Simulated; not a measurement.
# Bi3B2: one candidate structure

Aim: relax Bi3B2 from this start, tetradymite type (R-3m, No. 166), and see where it ends.

Program: an electronic-structure code. Level of theory: DFT PBE, scalar-relativistic, plane waves, PAW. These are calculated values, not measurements.

1 further run of the same task is left out (it didn't finish).

### Step 1. The system as given

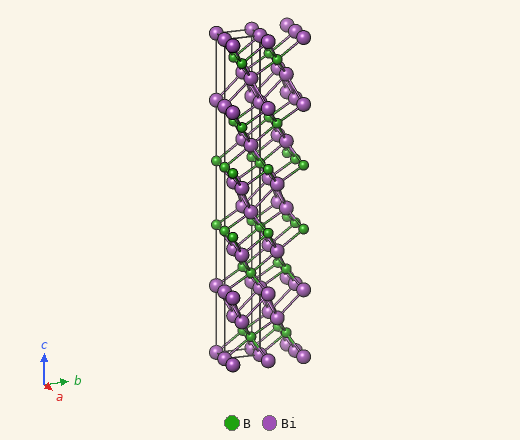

The starting structure, seen slightly off an axis (boron green, bismuth purple). 2×2×1 cells are drawn. Atoms on the faces are drawn again on the opposite ones. The cell drawn here is the conventional one.

Coordinates:

```
B Bi
1.0
     1.88020    1.08553    8.71567
    -1.88020    1.08553    8.71567
     0.00000   -2.17107    8.71567
B Bi
2 3
Cartesian
  0.0000 0.0000 10.4588
  0.0000 0.0000 15.6882
  0.0000 0.0000 0.0000
  0.0000 0.0000 5.4778
  0.0000 0.0000 20.6692
```

### Step 2. A first look at the start

The input, input.yaml:

```yaml
crystal:
  lattice:
    - [1.8801987538, 1.0855332566, 8.7156749651]
    - [-1.8801987538, 1.0855332566, 8.7156749651]
    - [0.0, -2.1710665132, 8.7156749651]
  atoms:
    - { symbol: B, position: [0.4, 0.4, 0.4] }
    - { symbol: B, position: [0.6, 0.6, 0.6] }
    - { symbol: Bi, position: [0.0, 0.0, 0.0] }
    - { symbol: Bi, position: [0.2095, 0.2095, 0.2095] }
    - { symbol: Bi, position: [0.7905, 0.7905, 0.7905] }
basis:
  ecutwfc: 420
kpoints:
  mp_grid: { grid: [6, 6, 6] }
hamiltonian:
  xc: pbe
scf:
  occupations: { method: gaussian, width: 0.1 }
  lower_state_search: "off"
output:
  forces: true
  stress: true
  eigenvalues: true
```

Launch:

```bash
$ dft run input.yaml --threads 1 --pin off --max-ram 2560MiB --backend cpu --events-out ev --progress --plain --runs-dir out
```

The log of the run, shortened:

```text
Warning: RAYON_NUM_THREADS=1 ignored (pool sized by the plan → 1); use --threads N
[...]
Pseudopotentials: kind: paw
Pseudopotential: B, paw, valence charge 3, recommended cutoff 420 eV (normal), B.paw
Pseudopotential: Bi, paw, valence charge 15, recommended cutoff 420 eV (normal), Bi.paw
Functional definition: PBE
[...]
Crystal: 5 atoms, lattice volume = 106.733 Å³
Basis set: ecut = 420 eV, 2111 PW (Γ), FFT grids on a1−a3, a2−a3, a3, exchange–correlation on 54×54×128 points (8 copies of the dense FFT grid, shifted against one another)
Bands: 31, of which v1, the nominal top of the filled ones, is band 26 counted from 1 (25 counted from 0)
Symmetry: 12 space group operations
Space group: R-3m (ITA 166), of the structure as read, at distance tolerance 4.7e-5 Å
k-points: 32 of 216
[...]
SCF iter   1: F=—  HF=-37496.347337 eV  |F-HF|=—  |Δ(HF+E_count)|=         —  Δρ=1.85e-3  dr2=1.37e-2  ethr=1.77e-3  ⟨swp⟩=5.5  Hψ=4306  notcnv=0
[...]
SCF iter   7: F=-37496.344436 eV  HF=-37496.344436 eV  |F-HF|=6.18e-10  |Δ(HF+E_count)|=   2.79e-8  Δρ=2.58e-6  dr2=1.03e-8  ethr=1.96e-10  ⟨swp⟩=8.6  Hψ=4938  notcnv=0
[...]
SCF converged after 7 iterations
Free energy (F): -37496.344436 eV
[...]
E sigma→0 (E₀):  -37496.334865 eV
Entropy (-TS):   -0.019140 eV (-3.828 meV/atom)
Fermi energy:    11.439162 eV
[...]
--- Forces (eV/Å), atoms counted from 1 ---
  atom   1  B      0.00000000     0.00000000     0.30106431
  atom   2  B     -0.00000000    -0.00000000    -0.30106431
  atom   3  Bi     0.00000000     0.00000000     0.00000000
  atom   4  Bi     0.00000000     0.00000000     2.76894562
  atom   5  Bi    -0.00000000    -0.00000000    -2.76894562
[...]
--- Stress (GPa, compression-positive) ---
        1.139670      -0.000000       0.000000
       -0.000000       1.139670      -0.000000
        0.000000      -0.000000      -2.721255
  P = ⅓ Tr σ = -0.1473 GPa (-1.473 kbar)
--- Band table (eV; the first three rows and the last of 32) ---
[...]
```

Wall time 5.6 s (1 thread of Arm Neoverse V2, shared host); peak memory 0.38 GiB.

From the probe: pressure -0.1 GPa, largest force 2.77 eV/Å, gap on this mesh none (metal). With stress or forces this large, a rough relaxation on a coarse mesh goes ahead of the careful one.

### Step 3. Rough relaxation on the coarse mesh

Changes to input.yaml since step 2:

```diff
@@ -24 +24,6 @@
   eigenvalues: true
+relax:
+  adjacent_minimum: "off"
+  f_tol: 0.04
+  max_steps: 70
+  cell: { stress_tol: 0.4 }
```

Launch:

```bash
$ dft run input.yaml --threads 1 --pin off --max-ram 2560MiB --backend cpu --events-out ev --progress --plain --runs-dir out
```

The log of the run:

```text
Warning: RAYON_NUM_THREADS=1 ignored (pool sized by the plan → 1); use --threads N
basis.fft_grid_basis auto: the FFT boxes are laid along the combinations [[1, 0, -1], [0, 1, -1], [0, 0, 1]] of the cell's own vectors, 3.760, 3.760 and 8.982 Å long. The dense box has 27×27×64 points. Along the cell's own vectors, as sized, it would have 64×64×64, 5.62 times as many. Of the 12 symmetry operations that the crystal satisfies within crystal.symmetry.tolerance (time reversal apart; of a slab, those that keep its plane) the dense box along the cell's own vectors carries 12, and the one as laid loses 8 of those. basis.fft_grid_basis: typed keeps the cell's own vectors: state it where this run's energies or levels are differenced outside the engine with another run's, or held beside a run that keeps those vectors.
Engine: dft, aarch64-unknown-linux-gnu
[... 4 set-up lines as earlier in the session ...]
  parameter kappa = 0.804
  parameter beta = 0.06672455060314922
  exchange = pbe_x(kappa = kappa, mu = beta*pi^2/3)
  correlation = pbe_c(beta = beta)
Crystal: 5 atoms, lattice volume = 106.733 Å³
Basis set: ecut = 420 eV, 2111 PW (Γ), FFT grids on a1−a3, a2−a3, a3, exchange–correlation on 54×54×128 points (8 copies of the dense FFT grid, shifted against one another)
Bands: 31, of which v1, the nominal top of the filled ones, is band 26 counted from 1 (25 counted from 0)
[... 2 set-up lines as earlier in the session ...]
k-points: 32 of 216
Non-local potential: B, projectors of the file, l = 0: 2, l = 1: 2, l = 2: 1
Non-local potential: Bi, projectors of the file, l = 0: 2, l = 1: 2, l = 2: 2, l = 3: 2
PAW form: soft (Blöchl's): semilocal exchange-correlation on the pseudo side does not see the compensation charge
PAW one-centre angular grid: B, 110 points (default); XC on 64 Gauss nodes
PAW one-centre angular grid: Bi, 590 points (default); XC on 64 Gauss nodes
Initial density: superposition of atomic densities (neutral atoms: chi_scale 0, normalization atom), corrected by the library's trained network
Initial wavefunctions: pseudopotential atomic-orbital guess
Functional: x = pbe(κ = 0.804, μ = 0.2195149727645171), c = pbe(β = 0.06672455060314922)
SCF iter   1: F=—  HF=-37496.347337 eV  |F-HF|=—  |Δ(HF+E_count)|=         —  Δρ=1.85e-3  dr2=1.37e-2  ethr=1.77e-3  ⟨swp⟩=5.5  Hψ=4306  notcnv=0
preconditioner: auto → Kerker (q_TF=auto, 2.412 Å⁻¹)  [metal: Δε(μ)=0.013 eV  Ē_g=18.138 eV  σ=0.100 eV  W_gap=0.07  n_scr=30 (ndim 8)  ℏωp=25.7 eV  f_vac=0.000  D(μ)=3.79/eV (n_scr^D=30)]
SCF iter   2: F=—  HF=-37496.345178 eV  |F-HF|=—  |Δ(HF+E_count)|=   2.16e-3  Δρ=1.11e-3  dr2=6.35e-3  ethr=2.69e-5  ⟨swp⟩=1.1  Hψ=1278  notcnv=0
SCF iter   3: F=—  HF=-37496.344484 eV  |F-HF|=—  |Δ(HF+E_count)|=   6.94e-4  Δρ=3.12e-4  dr2=2.19e-4  ethr=1.24e-5  ⟨swp⟩=2.0  Hψ=1079  notcnv=0
SCF iter   4: F=—  HF=-37496.344456 eV  |F-HF|=—  |Δ(HF+E_count)|=   2.78e-5  Δρ=1.40e-4  dr2=3.07e-5  ethr=4.30e-7  ⟨swp⟩=2.2  Hψ=1380  notcnv=0
SCF iter   5: F=—  HF=-37496.344435 eV  |F-HF|=—  |Δ(HF+E_count)|=   2.08e-5  Δρ=3.92e-5  dr2=4.34e-6  ethr=6.03e-8  ⟨swp⟩=2.3  Hψ=1585  notcnv=0
SCF iter   6: F=—  HF=-37496.344436 eV  |F-HF|=—  |Δ(HF+E_count)|=   3.90e-7  Δρ=1.89e-5  dr2=3.40e-7  ethr=8.51e-9  ⟨swp⟩=2.0  Hψ=1074  notcnv=0
SCF iter   7: F=-37496.344436 eV  HF=-37496.344436 eV  |F-HF|=6.11e-10  |Δ(HF+E_count)|=   2.78e-8  Δρ=2.58e-6  dr2=1.04e-8  ethr=1.96e-10  ⟨swp⟩=8.6  Hψ=4937  notcnv=0
SCF 1 converged in 7 iterations: F = -37496.344436 eV  dr2 = 1.04e-8
relax step   1: F+E_penalty+E_count = -37496.34443574 eV  Δ(F+E_penalty+E_count) = +0.000e0 eV  max|allowed force component| = 2.769e0 eV/Å  Δτ_max = 0.0000 Å  P = -0.147 GPa  Ω = 106.733 Å³  (7 SCF iters, dr2 threshold 1.00e-7 eV, accepted)
Crystal: 5 atoms, lattice volume = 107.110 Å³
Initial density: handed on by an earlier stage of this run
Initial wavefunctions: those handed on with the density
iter 1 solved again at ethr=3.46e-4 eV; its pass at ethr=3.10e-3 eV (dr2=1.76e-1 eV) is discarded
SCF iter   1: F=—  HF=-37497.175708 eV  |F-HF|=—  |Δ(HF+E_count)|=         —  Δρ=1.00e-2  dr2=1.76e-1  ethr=3.46e-4  ⟨swp⟩=1.0  Hψ=5817  notcnv=0
preconditioner: auto → Kerker (q_TF=auto, 2.411 Å⁻¹)  [metal: Δε(μ)=0.020 eV  Ē_g=18.203 eV  σ=0.100 eV  W_gap=0.11  n_scr=30 (ndim 8)  ℏωp=25.6 eV  f_vac=0.000  D(μ)=2.33/eV (n_scr^D=16)]
SCF iter   2: F=—  HF=-37497.143253 eV  |F-HF|=—  |Δ(HF+E_count)|=   3.25e-2  Δρ=4.49e-3  dr2=2.78e-2  ethr=3.45e-4  ⟨swp⟩=2.0  Hψ=1291  notcnv=0
SCF iter   3: F=—  HF=-37497.138500 eV  |F-HF|=—  |Δ(HF+E_count)|=   4.75e-3  Δρ=1.19e-3  dr2=1.50e-3  ethr=5.45e-5  ⟨swp⟩=2.0  Hψ=1157  notcnv=0
SCF iter   4: F=—  HF=-37497.138559 eV  |F-HF|=—  |Δ(HF+E_count)|=   5.86e-5  Δρ=2.09e-4  dr2=1.38e-4  ethr=2.95e-6  ⟨swp⟩=2.3  Hψ=1356  notcnv=0
SCF iter   5: F=—  HF=-37497.138545 eV  |F-HF|=—  |Δ(HF+E_count)|=   1.39e-5  Δρ=6.59e-5  dr2=2.38e-5  ethr=2.70e-7  ⟨swp⟩=2.6  Hψ=1478  notcnv=0
SCF iter   6: F=—  HF=-37497.138544 eV  |F-HF|=—  |Δ(HF+E_count)|=   9.12e-7  Δρ=1.87e-5  dr2=1.06e-6  ethr=4.66e-8  ⟨swp⟩=2.0  Hψ=1095  notcnv=0
SCF iter   7: F=-37497.138544 eV  HF=-37497.138544 eV  |F-HF|=9.17e-9  |Δ(HF+E_count)|=   6.78e-8  Δρ=4.99e-6  dr2=5.80e-8  ethr=9.80e-10  ⟨swp⟩=7.0  Hψ=4133  notcnv=0
SCF 2 converged in 7 iterations: F = -37497.138544 eV  dr2 = 5.80e-8
relax step   2: F+E_penalty+E_count = -37497.13854395 eV  Δ(F+E_penalty+E_count) = -7.941e-1 eV  max|allowed force component| = 1.308e0 eV/Å  Δτ_max = 0.1950 Å  P = -0.861 GPa  Ω = 107.110 Å³  energy of the carried Pulay correction = -1.583e-4 eV  (7 SCF iters, dr2 threshold 5.00e-7 eV, accepted)
Crystal: 5 atoms, lattice volume = 110.202 Å³
Basis set: ecut = 420 eV, 2171 PW (Γ), FFT grids on a1−a3, a2−a3, a3, exchange–correlation on 54×54×128 points (8 copies of the dense FFT grid, shifted against one another)
iter 1 solved again at ethr=1.40e-4 eV; its pass at ethr=3.10e-3 eV (dr2=7.14e-2 eV) is discarded
SCF iter   1: F=—  HF=-37497.418764 eV  |F-HF|=—  |Δ(HF+E_count)|=         —  Δρ=7.49e-3  dr2=7.08e-2  ethr=1.40e-4  ⟨swp⟩=1.4  Hψ=5794  notcnv=0
preconditioner: auto → Kerker (q_TF=auto, 2.400 Å⁻¹)  [metal: Δε(μ)=0.066 eV  Ē_g=18.273 eV  σ=0.100 eV  W_gap=0.35  n_scr=30 (ndim 8)  ℏωp=25.3 eV  f_vac=0.002  D(μ)=1.72/eV (n_scr^D=4)]
SCF iter   2: F=—  HF=-37497.409472 eV  |F-HF|=—  |Δ(HF+E_count)|=   9.29e-3  Δρ=4.09e-3  dr2=2.15e-2  ethr=1.39e-4  ⟨swp⟩=1.5  Hψ=1019  notcnv=0
SCF iter   3: F=—  HF=-37497.406678 eV  |F-HF|=—  |Δ(HF+E_count)|=   2.79e-3  Δρ=7.68e-4  dr2=2.06e-3  ethr=4.22e-5  ⟨swp⟩=2.1  Hψ=1133  notcnv=0
SCF iter   4: F=—  HF=-37497.406545 eV  |F-HF|=—  |Δ(HF+E_count)|=   1.33e-4  Δρ=2.26e-4  dr2=1.97e-4  ethr=4.05e-6  ⟨swp⟩=2.1  Hψ=1129  notcnv=0
SCF iter   5: F=—  HF=-37497.406490 eV  |F-HF|=—  |Δ(HF+E_count)|=   5.48e-5  Δρ=5.53e-5  dr2=1.00e-5  ethr=3.87e-7  ⟨swp⟩=2.0  Hψ=1217  notcnv=0
SCF iter   6: F=—  HF=-37497.406491 eV  |F-HF|=—  |Δ(HF+E_count)|=   1.06e-6  Δρ=1.87e-5  dr2=5.67e-7  ethr=1.96e-8  ⟨swp⟩=2.2  Hψ=1425  notcnv=0
SCF iter   7: F=-37497.406491 eV  HF=-37497.406491 eV  |F-HF|=4.81e-9  |Δ(HF+E_count)|=   3.00e-7  Δρ=4.41e-6  dr2=5.12e-8  ethr=9.80e-10  ⟨swp⟩=6.3  Hψ=4500  notcnv=0
SCF 3 converged in 7 iterations: F = -37497.406491 eV  dr2 = 5.12e-8
relax step   3: F+E_penalty+E_count = -37497.40649147 eV  Δ(F+E_penalty+E_count) = -2.679e-1 eV  max|allowed force component| = 1.064e-1 eV/Å  Δτ_max = 0.2000 Å  P = -0.903 GPa  Ω = 110.202 Å³  energy of the carried Pulay correction = -1.436e-3 eV  (7 SCF iters, dr2 threshold 5.00e-7 eV, accepted)
[... 11 lines left out ...]
relax step   4: F+E_penalty+E_count = -37497.41280058 eV  Δ(F+E_penalty+E_count) = -6.309e-3 eV  max|allowed force component| = 7.030e-2 eV/Å  Δτ_max = 0.0245 Å  P = +0.902 GPa  Ω = 108.151 Å³  energy of the carried Pulay correction = -5.925e-4 eV  (6 SCF iters, dr2 threshold 5.00e-7 eV, accepted)
[... 13 lines left out ...]
relax step   5: F+E_penalty+E_count = -37497.41683838 eV  Δ(F+E_penalty+E_count) = -4.038e-3 eV  max|allowed force component| = 4.969e-2 eV/Å  Δτ_max = 0.0114 Å  P = +0.163 GPa  Ω = 109.011 Å³  energy of the carried Pulay correction = -9.483e-4 eV  (6 SCF iters, dr2 threshold 5.00e-7 eV, accepted)
[... 12 lines left out ...]
relax step   6: F+E_penalty+E_count = -37497.41843016 eV  Δ(F+E_penalty+E_count) = -1.592e-3 eV  max|allowed force component| = 6.492e-3 eV/Å  Δτ_max = 0.0102 Å  P = -0.016 GPa  Ω = 109.656 Å³  energy of the carried Pulay correction = -1.213e-3 eV  (6 SCF iters, dr2 threshold 5.00e-7 eV, accepted)
Initial wavefunctions: pseudopotential atomic-orbital guess (no wavefunctions were taken with the density)
iter 1 solved again at ethr=9.77e-8 eV; its pass at ethr=3.10e-3 eV (dr2=4.98e-5 eV) is discarded
SCF iter   1: F=—  HF=-37497.419507 eV  |F-HF|=—  |Δ(HF+E_count)|=         —  Δρ=1.61e-4  dr2=9.09e-7  ethr=9.77e-8  ⟨swp⟩=3.5  Hψ=7277  notcnv=0
preconditioner: auto → Resta (q_TF=auto, 2.401 Å⁻¹)  ε∞=2.9  [insulator: Δε(μ)=0.125 eV  Ē_g=18.298 eV  σ=0.100 eV  W_gap=0.50  n_scr=30 (ndim 8)  ℏωp=25.3 eV  f_vac=0.002  D(μ)=1.59/eV (n_scr^D=4)  ε∞_Penn≈2.9]
SCF iter   2: F=—  HF=-37497.419674 eV  |F-HF|=—  |Δ(HF+E_count)|=   1.67e-4  Δρ=8.13e-5  dr2=2.18e-7  ethr=1.78e-9  ⟨swp⟩=2.2  Hψ=1323  notcnv=0
SCF iter   3: F=—  HF=-37497.419740 eV  |F-HF|=—  |Δ(HF+E_count)|=   6.62e-5  Δρ=6.51e-6  dr2=1.80e-8  ethr=4.27e-10  ⟨swp⟩=2.0  Hψ=1294  notcnv=0
iter 4 did not close the SCF: its close was put off for the readings that it lacked (scf_convergence_deferred on its scf_iter line)
SCF iter   4: F=-37497.419740 eV  HF=-37497.419740 eV  |F-HF|=1.67e-9  |Δ(HF+E_count)|=   3.75e-7  Δρ=7.44e-7  dr2=4.45e-10  ethr=3.52e-11  ⟨swp⟩=2.4  Hψ=1472  notcnv=0
iter 5 did not close the SCF: its close was put off for the readings that it lacked (scf_convergence_deferred on its scf_iter line)
SCF iter   5: F=-37497.419740 eV  HF=-37497.419740 eV  |F-HF|=2.47e-10  |Δ(HF+E_count)|=   1.53e-9  Δρ=2.48e-7  dr2=2.90e-11  ethr=1.00e-12  ⟨swp⟩=2.5  Hψ=1620  notcnv=0
SCF iter   6: F=-37497.419740 eV  HF=-37497.419740 eV  |F-HF|=1.46e-11  |Δ(HF+E_count)|=  2.62e-10  Δρ=3.85e-8  dr2=2.88e-12  ethr=1.00e-12  ⟨swp⟩=2.0  Hψ=2379  notcnv=0
SCF 7 converged in 6 iterations: F = -37497.419740 eV  dr2 = 2.88e-12
relax step   7: F+E_penalty+E_count = -37497.41974048 eV  Δ(F+E_penalty+E_count) = -1.310e-3 eV  max|allowed force component| = 6.705e-3 eV/Å  Δτ_max = 0.0000 Å  P = -0.007 GPa  Ω = 109.656 Å³  stress off target by 3.74e-2 GPa  SCF on the basis re-selected at this cell (its energy is not comparable with the rows above)  (6 SCF iters)
basis re-selected at this cell: Δ(F+E_penalty+E_count) = -1.310e-3 eV, ΔP = +0.010 GPa vs the last step (what re-selecting the basis moved, of the pressure what is left beyond the Pulay correction that the steps carried, after the strain that the cell walked since its last selection, with what the two solves' SCF thresholds leave and, on support functions, any second-order correction that the steps lacked; it is no measure of the basis error at this ecutwfc). This SCF's stress stands 3.74e-2 GPa from its target on what of the cell is left free (relax.cell.stress_tol is 4.00e-1 GPa) and its largest allowed force component is 6.71e-3 eV/Å (relax.f_tol is 4.00e-2 eV/Å): within both
SCF converged after 6 iterations
Free energy (F): -37497.419740 eV
Harris-Foulkes:  -37497.419740 eV  (|F-HF|=1.46e-11)
Internal energy: -37497.411779 eV  (E = F + TS)
E sigma→0 (E₀):  -37497.415760 eV
Entropy (-TS):   -0.007961 eV (-1.592 meV/atom)
Fermi energy:    11.005502 eV
--- Per-component energies (eV) ---
  E_band       = -232.703219
  E_kinetic    = 993.701071
  E_local      = -4407.524888  (includes V_loc(G=0)·N_el)
  E_nonlocal   = 1706.768956
  E_hartree    = 1422.284637
  E_xc         = -514.678152
  E_vxc        = -504.784468  (∫ρ·V_xc dr)
  E_paw        = -32148.012088  (= ΣΔE_a)
  E_vpaw       = -865.431850  (= ΣTr[D̂ρ^β])
  E_aug_tail   = -0.001333  (compensation charges beyond the density's cutoff)
  E_ewald      = -4549.949980
  E_smearing   = -0.007961  (= −TS)
  E_closure    = 0.000000  (closes the sum)
  Σ components = -37497.419740   (vs F -37497.419740, Δ=0.00e0)
--- Forces (eV/Å), atoms counted from 1 ---
  atom   1  B      0.00000000     0.00000000     0.00670528
  atom   2  B      0.00000000    -0.00000000    -0.00670528
  atom   3  Bi     0.00000000     0.00000000     0.00000000
  atom   4  Bi    -0.00000000    -0.00000000     0.00141569
  atom   5  Bi    -0.00000000     0.00000000    -0.00141569
  max |Σ_I F_I| component: 2.31e-18 eV/Å
--- Stress (GPa, compression-positive) ---
       -0.028701      -0.000000       0.000000
       -0.000000      -0.028701      -0.000000
        0.000000      -0.000000       0.037431
  P = ⅓ Tr σ = -0.0067 GPa (-0.067 kbar)
--- Band table (eV; the first three rows and the last of 32) ---
  k-point 0: bands = ["-11.9456", "-11.8978", "-11.8978", "-11.8843", "-11.8843", "-11.5764", "-11.5747", "-11.5747", "-11.5726", "-11.5629", "-11.5629", "-11.5244", "-11.5244", "-11.5234", "-11.5234", "-2.6794", "-1.3403", "-0.2079", "5.9781", "7.0306", "10.9950", "10.9950", "11.1218", "11.1218", "12.4233", "12.6043", "12.9020", "12.9020", "13.6651", "14.0282", "14.6053"]
  k-point 1: bands = ["-11.9390", "-11.9062", "-11.8994", "-11.8867", "-11.8691", "-11.5852", "-11.5728", "-11.5659", "-11.5651", "-11.5520", "-11.5455", "-11.5344", "-11.5256", "-11.5254", "-11.5171", "-2.3175", "-1.0274", "0.0832", "5.9257", "7.1236", "8.8375", "9.0102", "9.9463", "10.6249", "10.6560", "12.4420", "13.3089", "13.3158", "14.4513", "14.7674", "15.2692"]
  k-point 2: bands = ["-11.9330", "-11.9247", "-11.9049", "-11.8831", "-11.8362", "-11.6033", "-11.5810", "-11.5588", "-11.5582", "-11.5517", "-11.5313", "-11.5229", "-11.5182", "-11.5038", "-11.4976", "-1.2863", "-0.1919", "0.6984", "4.6311", "6.0364", "6.8735", "8.3462", "8.9603", "9.3534", "9.6871", "10.9887", "12.7368", "13.2751", "13.3531", "14.1993", "15.7352"]
  k-point 31: bands = ["-11.9456", "-11.8978", "-11.8978", "-11.8842", "-11.8842", "-11.5761", "-11.5761", "-11.5759", "-11.5731", "-11.5610", "-11.5610", "-11.5301", "-11.5301", "-11.5182", "-11.5182", "-2.4940", "-1.8721", "0.3940", "4.6153", "9.2540", "10.7442", "10.9634", "10.9634", "11.1857", "11.1857", "12.7230", "12.7230", "12.7659", "13.7045", "14.5328", "15.1511"]
--- Relaxed structure (6 steps of the walk, 6 accepted, 1 SCFs on fresh bases) ---
  F+E_penalty+E_count = -37497.41974048 eV   max|allowed force component| = 6.705e-3 eV/Å   (the final SCF, on the basis selected at the relaxed cell)
  cell:  # Å, volume = 109.6561 Å³
    - [1.9004839770013873, 1.0972449357123204, 8.764230866417186]
    - [-1.9004839770013873, 1.0972449357123204, 8.764230866417186]
    - [-1.3981357763973456e-33, -2.194489871424643, 8.764230866417186]
  atoms:
    - { symbol: B, position: [0.39802051096421986, 0.39802051096421986, 0.39802051096421986] }
    - { symbol: B, position: [0.6019794890357801, 0.6019794890357801, 0.6019794890357802] }
    - { symbol: Bi, position: [-4.378767751701255e-19, -4.378767751701239e-19, -4.378767751701243e-19] }
    - { symbol: Bi, position: [0.22551872947526302, 0.22551872947526302, 0.225518729475263] }
    - { symbol: Bi, position: [0.774481270524737, 0.774481270524737, 0.7744812705247371] }
```

It took 45 s on 1 thread of Arm Neoverse V2, shared host; peak memory 0.4 GiB.

Step by step:

```
step  energy from step 1 (eV/cell)  largest force component (eV/Å)  pressure (GPa)  volume (Å³)
   1                        0.0000                          2.7689           -0.15       106.73
   2                       -0.7941                          1.3085           -0.86       107.11
   3                       -1.0621                          0.1064           -0.90       110.20
   4                       -1.0684                          0.0703            0.90       108.15
   5                       -1.0724                          0.0497            0.16       109.01
   6                       -1.0740                          0.0065           -0.02       109.66
   7                       -1.0753                          0.0067           -0.01       109.66
```

Step 1 is the start. Step 7 repeats the geometry before it on a plane-wave basis chosen anew for that cell, so its energy need not be comparable with the rows above.

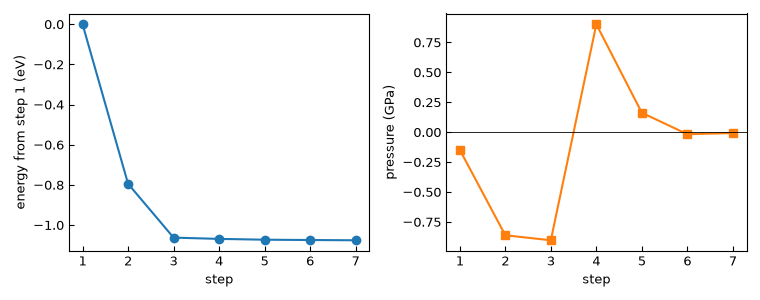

Energy and pressure along the relaxation.

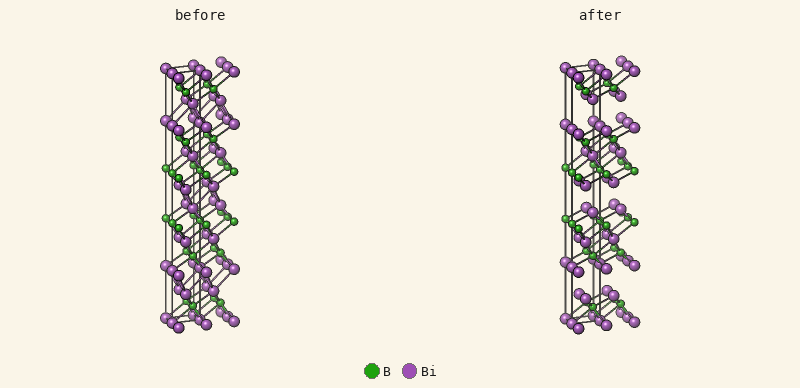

Before and after, at one scale.

Lengths and angles in the start's conventional setting:

|  | before | after | change |
| --- | --- | --- | --- |
| a (Å) | 3.760 | 3.801 | +1.1 % |
| b (Å) | 3.760 | 3.801 | +1.1 % |
| c (Å) | 26.147 | 26.293 | +0.6 % |
| volume (Å³/atom) | 21.35 | 21.93 | +2.7 % |
| shortest distance (Å) | 2.636 | 2.470 | -6.3 % |
| space group (0.01 Å) | R-3m | R-3m | same |

The run keeps the 12 symmetry operations of the start, so it could not have lowered the symmetry.

(Continued in part 2 of 2.)
